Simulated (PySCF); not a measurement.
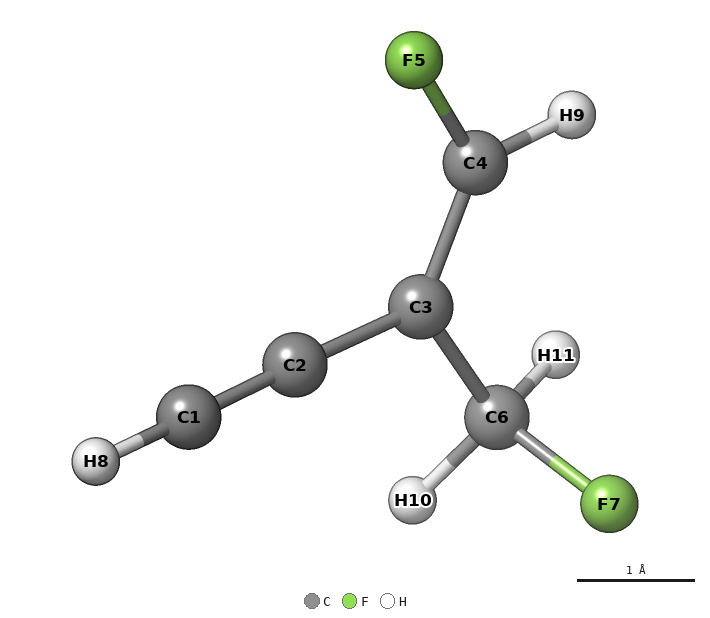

Atoms carry their numbers in the input. Geometry: an end point of a reaction path computed with GFN2-xTB.

**What is the geometry at C1?**

C1 has 2 neighbours (C2 at 1.20, H8 at 1.05 Å); the arrangement is linear.

**What is the geometry at C3?**

C3 has 3 neighbours (C2 at 1.41, C4 at 1.33, C6 at 1.51 Å); the arrangement is trigonal planar.

**Describe the coordination of atom 2.**

C2 has 2 neighbours (C1 at 1.20, C3 at 1.41 Å); the arrangement is linear.

**How are the neighbours of atom 6 arranged?**

C6 has 4 neighbours (C3 at 1.51, F7 at 1.38, H10 at 1.09, H11 at 1.09 Å); the arrangement is tetrahedral.

**What is the dihedral angle C2–C3–C4–F5?**

1° in size, that is syn (eclipsed).

Cost: the PBE0/pcSseg-1 NMR shielding run behind this (11 atoms in its input) took 13 s of wall time on one thread of Intel Xeon Platinum 8488C, with a peak memory of 0.73 GiB. The host was shared with other jobs.
